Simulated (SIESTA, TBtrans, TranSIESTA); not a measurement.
# 7 atomic layers of Si(001) between NiSi2(001) leads (relaxed at zero bias, lead layers held): electron transport, part 3 of 4

Aim: how much does the transmission of 7 atomic layers of Si(001) between NiSi2(001) leads (relaxed at zero bias, lead layers held) hang on the level of theory, and what does each level cost? The current runs along the third cell vector; the first and last atoms are layers of the leads.

SIESTA 5.4.2, TranSIESTA 5.4.2 and TBtrans 5.4.2; PBE, numerical atomic orbitals (DZP), PseudoDojo norm-conserving files converted to PSML; other levels are named step by step (the session's first sound run).

So far, transmission at the Fermi level: step 5 (T(E) at 0 V) 0.127. Also open channels of the lead: step 5 0.984.

## Step 7: Transmission at zero bias, case periodic cell

This step: PBE, numerical atomic orbitals (DZP), PseudoDojo norm-conserving files converted to PSML; Hamiltonian of the periodic cell between leads' self-energies (TBtrans 5.4.2).

The input, TBT.fdf:

```
TS.Voltage 0 eV
TBT.HS DEV.TSHS
%block TBT.k
  14 0 0 0.0
  0 14 0 0.0
  0 0 1 0.0
%endblock TBT.k
%block TBT.Contour.line
  from -0.62 eV to 0.62 eV
  delta 0.04 eV
  method mid-rule
%endblock TBT.Contour.line
TBT.T.Bulk true
TBT.DOS.Gf true
TBT.T.Eig 0
TBT.Elecs.Eta 0.0001 eV
%include DEV.fdf
```

Started as:

```sh
$ OMP_NUM_THREADS=1 mpirun -n 8 tbtrans TBT.fdf > periodic.tbt0.out
```

Output:

```text
[set-up: chosen lines alone; mixer, timer, moment and ruler lines and repeats of a warning are left out throughout]
                           *  WELCOME TO TBtrans  *
reinit: Reading from file TBT.fdf
reinit: System Label: DEV
tbt: Number of transport k-points = 100
tbt: Electronic temperature (reference)             =  300.0000 K
tbt: No applied bias
tbt:           >> Electrodes <<
tbt: >> Left
tbt:   Chemical shift                               =    0.000000 eV
tbt:   Electronic temperature                       =  300.000000 K
[...]
tbt:   Chemical shift                               =    0.000000 eV
tbt:   Electronic temperature                       =  300.000000 K
tbt:   Electrode self-energy imaginary Eta          =  0.1000E-03 eV
ts:              >> TBtrans contour <<
 Left principal cell is perfect!
 Right principal cell is perfect!
Region (21): [A]-device
  [ 13 -- 33 ]
  [ 1 -- 12 ]
  [ 13 -- 19 ]
  [ 34 -- 45 ]
Region (3): [TRI] device region
tbt: [memory] sum of electrode and sparse: 25.407 MB
tbt: Estimated file size of DEV.TBT.nc: 7.815 MB
[...]
Currents (ensure entire Fermi function window):
Left -> Right, V [V] / I [A]:  0.00000     V /  0.00000     A
Left -> Right, V [V] / P [W]:  0.00000     V /  0.00000     W
```

The job ended after 2.8 min (8 MPI ranks of Arm Neoverse V2, shared host; peak memory 0.56 GiB).

One spin. Table of transmission by energy, zero at the Fermi level:

| energy (eV) | transmission |
| --- | --- |
| -0.600 | 0.111 |
| -0.480 | 0.0919 |
| -0.320 | 0.0956 |
| -0.200 | 0.115 |
| -0.080 | 0.160 |
| 0.000 | 0.135 |
| 0.080 | 0.133 |
| 0.160 | 0.150 |
| 0.200 | 0.125 |
| 0.320 | 0.142 |
| 0.480 | 0.209 |
| 0.600 | 0.249 |

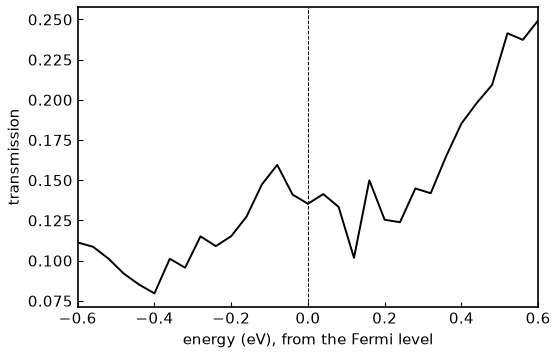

Transmission, plotted against energy.

The conductance is 0.139 G0, within 0.5 % of that of the case PBE, DZP. Per area that is a resistance of 0.0137 Ω µm², or 11.8 fΩ m² once the contact resistance of the lead's 0.9904 channels (thermal mean) is taken off.

## Step 8: Self-consistent junction, 0 V, case basis SZP, periodic cell

This step: PBE, numerical atomic orbitals (SZP), PseudoDojo norm-conserving files converted to PSML; periodic run of the junction (SIESTA 5.4.2).

Changed here: basis SZP, periodic cell. A smaller basis is cheaper as a rule and a larger one more complete; the conductance shows what that is worth. The electrode was run again at this level first.

The input, DEV.fdf:

```
SystemLabel DEV
NumberOfAtoms 45
NumberOfSpecies 2
%block ChemicalSpeciesLabel
  1 28 Ni
  2 14 Si
%endblock ChemicalSpeciesLabel
LatticeConstant 1.0 Ang
%block LatticeVectors
  3.846661 0.000000 0.000000
  0.000000 3.846661 0.000000
  0.000000 0.000000 43.805500
%endblock LatticeVectors
AtomicCoordinatesFormat Ang
%block AtomicCoordinatesAndAtomicSpecies
  0.000000 0.000000 0.680000 1
  1.923330 0.000000 2.040000 2
  0.000000 1.923330 2.040000 2
  1.923330 1.923330 3.400000 1
  1.923330 0.000000 4.760000 2
  0.000000 1.923330 4.760000 2
  0.000000 0.000000 6.120000 1
  1.923330 0.000000 7.480000 2
  0.000000 1.923330 7.480000 2
  1.923330 1.923330 8.840000 1
  1.923330 0.000000 10.200000 2
  0.000000 1.923330 10.200000 2
  -0.000001 -0.000000 11.542083 1
  1.923330 -0.000000 12.871942 2
  -0.000000 1.923330 12.881166 2
  1.923330 1.923330 14.240451 1
  1.923330 -0.000000 15.475333 2
  -0.000000 1.923330 15.678138 2
  -0.000000 -0.000000 17.153340 2
  1.923330 -0.000000 18.550991 2
  1.923330 1.923330 19.887146 2
  -0.000000 1.923330 21.222787 2
  -0.000000 -0.000000 22.558443 2
  1.923330 -0.000000 23.894577 2
  1.923331 1.923330 25.292234 2
  1.923330 -0.000000 26.969865 2
  0.000001 1.923332 26.767774 2
  -0.000000 0.000000 28.205742 1
  1.923330 -0.000000 29.575244 2
  -0.000000 1.923330 29.568016 2
  1.923330 1.923330 30.907328 1
  1.923330 -0.000000 32.253149 2
  -0.000000 1.923330 32.263112 2
  0.000000 0.000000 33.605500 1
  1.923330 0.000000 34.965500 2
  0.000000 1.923330 34.965500 2
  1.923330 1.923330 36.325500 1
  1.923330 0.000000 37.685500 2
  0.000000 1.923330 37.685500 2
  0.000000 0.000000 39.045500 1
  1.923330 0.000000 40.405500 2
  0.000000 1.923330 40.405500 2
  1.923330 1.923330 41.765500 1
  1.923330 0.000000 43.125500 2
  0.000000 1.923330 43.125500 2
%endblock AtomicCoordinatesAndAtomicSpecies
XC.Functional GGA
XC.Authors PBE
PAO.BasisSize SZP
PAO.EnergyShift 0.01 Ry
PAO.SplitNorm 0.15
Mesh.Cutoff 300 Ry
ElectronicTemperature 300 K
Spin non-polarized
MaxSCFIterations 200
SCF.MustConverge true
SCF.DM.Tolerance 0.0001
SCF.H.Tolerance 0.001 eV
SCF.Mixer.Method Pulay
SCF.Mixer.Weight 0.05
SCF.Mixer.History 10
WriteMullikenPop 1
%block kgrid.MonkhorstPack
  8 0 0 0.0
  0 8 0 0.0
  0 0 2 0.0
%endblock kgrid.MonkhorstPack
%block TS.Elecs
  Left
  Right
%endblock TS.Elecs
%block TS.Elec.Left
  HS ELEC.TSHS
  DM-init bulk
  chemical-potential Left
  semi-inf-direction -A3
  electrode-position 1
  bulk true
  Eta 0.0001 eV
  Out-of-core true
  tbt.Out-of-core false
%endblock TS.Elec.Left
%block TS.Elec.Right
  HS ELEC.TSHS
  DM-init bulk
  chemical-potential Right
  semi-inf-direction +A3
  electrode-position end -1
  bulk true
  Eta 0.0001 eV
  Out-of-core true
  tbt.Out-of-core false
%endblock TS.Elec.Right
%block TS.ChemPots
  Left
  Right
%endblock TS.ChemPots
%block TS.ChemPot.Left
  mu V/2
  contour.eq
    begin
      C-Left
      T-Left
    end
%endblock TS.ChemPot.Left
%block TS.Contour.C-Left
  part circle
  from -130.0 eV + V/2 to -10 kT + V/2
  points 40
  method g-legendre
%endblock TS.Contour.C-Left
%block TS.Contour.T-Left
  part tail
  from prev to inf
  points 10
  method g-fermi
%endblock TS.Contour.T-Left
%block TS.ChemPot.Right
  mu -V/2
  contour.eq
    begin
      C-Right
      T-Right
    end
%endblock TS.ChemPot.Right
%block TS.Contour.C-Right
  part circle
  from -130.0 eV - V/2 to -10 kT - V/2
  points 40
  method g-legendre
%endblock TS.Contour.C-Right
%block TS.Contour.T-Right
  part tail
  from prev to inf
  points 10
  method g-fermi
%endblock TS.Contour.T-Right
TS.Elecs.Neglect.Principal true
TS.Contours.Eq.Pole 2.5 eV
%block TS.Contours.nEq
  neq
%endblock TS.Contours.nEq
%block TS.Contour.nEq.neq
  part line
  from -|V|/2 - 5 kT to |V|/2 + 5 kT
  delta 0.02 eV
  method mid-rule
%endblock TS.Contour.nEq.neq
Diag.ParallelOverK true
SaveElectrostaticPotential true
DM.UseSaveDM true
SolutionMethod diagon
TS.HS.Save true
```

Started as:

```sh
$ OMP_NUM_THREADS=1 mpirun -n 8 siesta DEV.fdf > szp.scf0.out
```

Output:

```text
[...]
initatomlists: Number of atoms, orbitals, and projectors:     45   453   810
siesta: k-grid: Number of k-points = 77
Attempting to read DM from file... Failed...
InitMesh: MESH = 48 x 48 x 480 = 1105920
[...]
iscf     Eharris(eV)        E_KS(eV)     FreeEng(eV)     dDmax    Ef(eV) dHmax(eV)
[...]
scf:   25   -58568.155356   -58568.155351   -58568.190061  0.000077 -3.730218  0.002030
   scf:   26   -58568.155353   -58568.155352   -58568.190061  0.000019 -3.730278  0.001216
   scf:   27   -58568.155357   -58568.155354   -58568.190062  0.000023 -3.730289  0.001110
   scf:   28   -58568.155364   -58568.155359   -58568.190063  0.000043 -3.730281  0.000693
[...]
SCF Convergence by DM+H criterion
max |DM_out - DM_in|         :     0.0000432362
max |H_out - H_in|      (eV) :     0.0006928477
SCF cycle converged after 28 iterations
siesta:         Total =  -58568.155359
siesta:         Fermi =      -3.730281
Job completed
```

It took 2.2 min on 8 MPI ranks; peak memory 2.5 GiB.

Counted from each run's Fermi level, the end layer's on-site energies lie 0.028 eV from those of the bulk electrode, a small step on average. The largest force on an atom between the electrode layers is 0.56 eV/Å.

## Step 9: Transmission at zero bias, case basis SZP, periodic cell

This step: PBE, numerical atomic orbitals (SZP), PseudoDojo norm-conserving files converted to PSML; Hamiltonian of the periodic cell between leads' self-energies (TBtrans 5.4.2).

TBT.fdf is that of step 7.

Started as:

```sh
$ OMP_NUM_THREADS=1 mpirun -n 8 tbtrans TBT.fdf > szp.tbt0.out
```

Output:

```text
[set-up: chosen lines alone; mixer, timer, moment and ruler lines and repeats of a warning are left out throughout]
                           *  WELCOME TO TBtrans  *
reinit: Reading from file TBT.fdf
reinit: System Label: DEV
tbt: Number of transport k-points = 100
tbt: Electronic temperature (reference)             =  300.0000 K
tbt: No applied bias
tbt:           >> Electrodes <<
tbt: >> Left
tbt:   Chemical shift                               =    0.000000 eV
tbt:   Electronic temperature                       =  300.000000 K
[...]
tbt:   Chemical shift                               =    0.000000 eV
tbt:   Electronic temperature                       =  300.000000 K
tbt:   Electrode self-energy imaginary Eta          =  0.1000E-03 eV
ts:              >> TBtrans contour <<
 Left principal cell is perfect!
 Right principal cell is perfect!
Region (21): [A]-device
  [ 13 -- 33 ]
  [ 1 -- 12 ]
  [ 13 -- 19 ]
  [ 34 -- 45 ]
Region (3): [TRI] device region
tbt: [memory] sum of electrode and sparse: 16.720 MB
tbt: Estimated file size of DEV.TBT.nc: 5.402 MB
[...]
Currents (ensure entire Fermi function window):
Left -> Right, V [V] / I [A]:  0.00000     V /  0.00000     A
Left -> Right, V [V] / P [W]:  0.00000     V /  0.00000     W
```

The job ended after 57 s (8 MPI ranks; peak memory 0.46 GiB).

One spin. The transmission by energy, zero at the Fermi level:

| energy (eV) | transmission |
| --- | --- |
| -0.600 | 0.0927 |
| -0.520 | 0.0857 |
| -0.400 | 0.0658 |
| -0.320 | 0.0948 |
| -0.280 | 0.0988 |
| -0.240 | 0.0931 |
| -0.120 | 0.0847 |
| -0.040 | 0.129 |
| 0.000 | 0.140 |
| 0.040 | 0.133 |
| 0.120 | 0.135 |
| 0.240 | 0.117 |
| 0.320 | 0.146 |
| 0.400 | 0.166 |
| 0.520 | 0.212 |
| 0.600 | 0.229 |

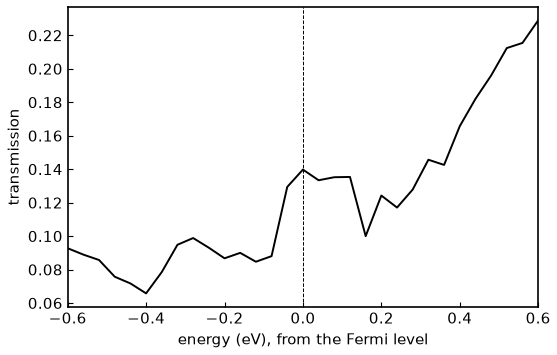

Transmission against energy.

The conductance is 0.130 G0, 6.6 % under that of the case PBE, DZP. Per area that is a resistance of 0.0147 Ω µm², or 12.8 fΩ m² once the contact resistance of the lead's 1.003 channels (thermal mean) is taken off.

## Step 10: The junction at zero bias, case functional LDA, periodic cell

This step: LDA, numerical atomic orbitals (DZP), PseudoDojo norm-conserving files converted to PSML; periodic run of the junction (SIESTA 5.4.2).

Changed here: functional LDA, periodic cell. The functional moves the levels of the channel against the Fermi level. The electrode was run again at this level first.

DEV.fdf, as its differences from that of step 8:

```diff
@@ -61,5 +61,5 @@
 %endblock AtomicCoordinatesAndAtomicSpecies
-XC.Functional GGA
-XC.Authors PBE
-PAO.BasisSize SZP
+XC.Functional LDA
+XC.Authors PW92
+PAO.BasisSize DZP
 PAO.EnergyShift 0.01 Ry
```

Started as:

```sh
$ OMP_NUM_THREADS=1 mpirun -n 8 siesta DEV.fdf > lda.scf0.out
```

Output:

```text
[...]
initatomlists: Number of atoms, orbitals, and projectors:     45   657   810
siesta: k-grid: Number of k-points = 77
Attempting to read DM from file... Failed...
InitMesh: MESH = 48 x 48 x 480 = 1105920
[...]
iscf     Eharris(eV)        E_KS(eV)     FreeEng(eV)     dDmax    Ef(eV) dHmax(eV)
[...]
scf:   25   -58571.789267   -58571.789259   -58571.825474  0.000110 -4.015262  0.002632
   scf:   26   -58571.789267   -58571.789263   -58571.825476  0.000068 -4.015273  0.001462
   scf:   27   -58571.789266   -58571.789265   -58571.825477  0.000035 -4.015273  0.001273
   scf:   28   -58571.789267   -58571.789266   -58571.825478  0.000061 -4.015274  0.000981
[...]
SCF Convergence by DM+H criterion
max |DM_out - DM_in|         :     0.0000612231
max |H_out - H_in|      (eV) :     0.0009813349
SCF cycle converged after 28 iterations
siesta:         Total =  -58571.789266
siesta:         Fermi =      -4.015274
Job completed
```

It took 5.5 min on 8 MPI ranks; peak memory 3 GiB.

Counted from each run's Fermi level, the end layer's on-site energies lie 0.0055 eV from those of the bulk electrode, a small step on average. The largest force on an atom between the electrode layers is 0.40 eV/Å.

## Step 11: T(E) at 0 V, case functional LDA, periodic cell

This step: LDA, numerical atomic orbitals (DZP), PseudoDojo norm-conserving files converted to PSML; Hamiltonian of the periodic cell between leads' self-energies (TBtrans 5.4.2).

TBT.fdf is that of step 9.

Started as:

```sh
$ OMP_NUM_THREADS=1 mpirun -n 8 tbtrans TBT.fdf > lda.tbt0.out
```

Output:

```text
[set-up: chosen lines alone; mixer, timer, moment and ruler lines and repeats of a warning are left out throughout]
                           *  WELCOME TO TBtrans  *
reinit: Reading from file TBT.fdf
reinit: System Label: DEV
tbt: Number of transport k-points = 100
tbt: Electronic temperature (reference)             =  300.0000 K
tbt: No applied bias
tbt:           >> Electrodes <<
tbt: >> Left
tbt:   Chemical shift                               =    0.000000 eV
tbt:   Electronic temperature                       =  300.000000 K
[...]
tbt:   Chemical shift                               =    0.000000 eV
tbt:   Electronic temperature                       =  300.000000 K
tbt:   Electrode self-energy imaginary Eta          =  0.1000E-03 eV
ts:              >> TBtrans contour <<
 Left principal cell is perfect!
 Right principal cell is perfect!
Region (21): [A]-device
  [ 13 -- 33 ]
  [ 1 -- 12 ]
  [ 13 -- 19 ]
  [ 34 -- 45 ]
Region (3): [TRI] device region
tbt: [memory] sum of electrode and sparse: 25.418 MB
tbt: Estimated file size of DEV.TBT.nc: 7.815 MB
[...]
Currents (ensure entire Fermi function window):
Left -> Right, V [V] / I [A]:  0.00000     V /  0.00000     A
Left -> Right, V [V] / P [W]:  0.00000     V /  0.00000     W
```

The job ended after 2.8 min (8 MPI ranks; peak memory 0.56 GiB).

One spin. The transmission by energy, zero at the Fermi level:

| energy (eV) | transmission |
| --- | --- |
| -0.600 | 0.123 |
| -0.520 | 0.107 |
| -0.440 | 0.0909 |
| -0.400 | 0.0765 |
| -0.320 | 0.124 |
| -0.240 | 0.111 |
| -0.160 | 0.155 |
| -0.120 | 0.149 |
| -0.040 | 0.124 |
| 0.000 | 0.139 |
| 0.040 | 0.141 |
| 0.120 | 0.121 |
| 0.160 | 0.149 |
| 0.240 | 0.131 |
| 0.320 | 0.153 |
| 0.400 | 0.189 |
| 0.440 | 0.204 |
| 0.520 | 0.249 |
| 0.600 | 0.261 |

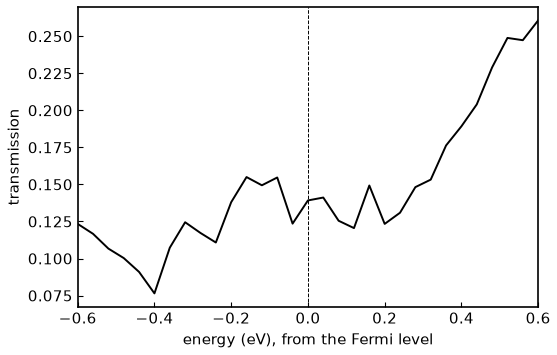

Transmission, plotted against energy.

The conductance is 0.136 G0, 2.5 % under that of the case PBE, DZP. Per area that is a resistance of 0.0140 Ω µm², or 12.1 fΩ m² once the contact resistance of the lead's 1.008 channels (thermal mean) is taken off.

## Step 12: The junction at zero bias

This step: PBE, numerical atomic orbitals (DZP), PseudoDojo norm-conserving files converted to PSML; periodic run of the junction (SIESTA 5.4.2).

 The transverse mesh named in this case acts in the transmission step alone.

DEV.fdf, as its differences from that of step 10:

```diff
@@ -61,4 +61,4 @@
 %endblock AtomicCoordinatesAndAtomicSpecies
-XC.Functional LDA
-XC.Authors PW92
+XC.Functional GGA
+XC.Authors PBE
 PAO.BasisSize DZP
```

Started as:

```sh
$ OMP_NUM_THREADS=1 mpirun -n 8 siesta DEV.fdf > dense.scf0.out
```

Output:

```text
[...]
initatomlists: Number of atoms, orbitals, and projectors:     45   657   810
siesta: k-grid: Number of k-points = 77
Attempting to read DM from file... Failed...
InitMesh: MESH = 48 x 48 x 480 = 1105920
[...]
iscf     Eharris(eV)        E_KS(eV)     FreeEng(eV)     dDmax    Ef(eV) dHmax(eV)
[...]
scf:   26   -58580.144789   -58580.144782   -58580.182128  0.000125 -3.753202  0.001756
   scf:   27   -58580.144782   -58580.144782   -58580.182129  0.000059 -3.753179  0.001381
   scf:   28   -58580.144783   -58580.144782   -58580.182129  0.000013 -3.753167  0.001017
   scf:   29   -58580.144783   -58580.144783   -58580.182129  0.000034 -3.753150  0.000500
[...]
SCF Convergence by DM+H criterion
max |DM_out - DM_in|         :     0.0000342903
max |H_out - H_in|      (eV) :     0.0005000790
SCF cycle converged after 29 iterations
siesta:         Total =  -58580.144783
siesta:         Fermi =      -3.753150
Job completed
```

The job ended after 5.8 min (8 MPI ranks; peak memory 3 GiB).

Counted from each run's Fermi level, the end layer's on-site energies lie 0.012 eV from those of the bulk electrode, a small step on average.

(Continued in part 4 of 4.)

[Logs are printed without paths, hosts, clocks, repeated set-up lines and the standing remarks that a program may print on its own settings, such as how far it seeks lower states.]

[Hosts, paths, dates, database ids (printed as entryN), source tags and the programs' standing remarks are cut or masked in the printed files.]

[The hand estimate by Mott's formula is printed only where it lies within 25 % of the full integral.]
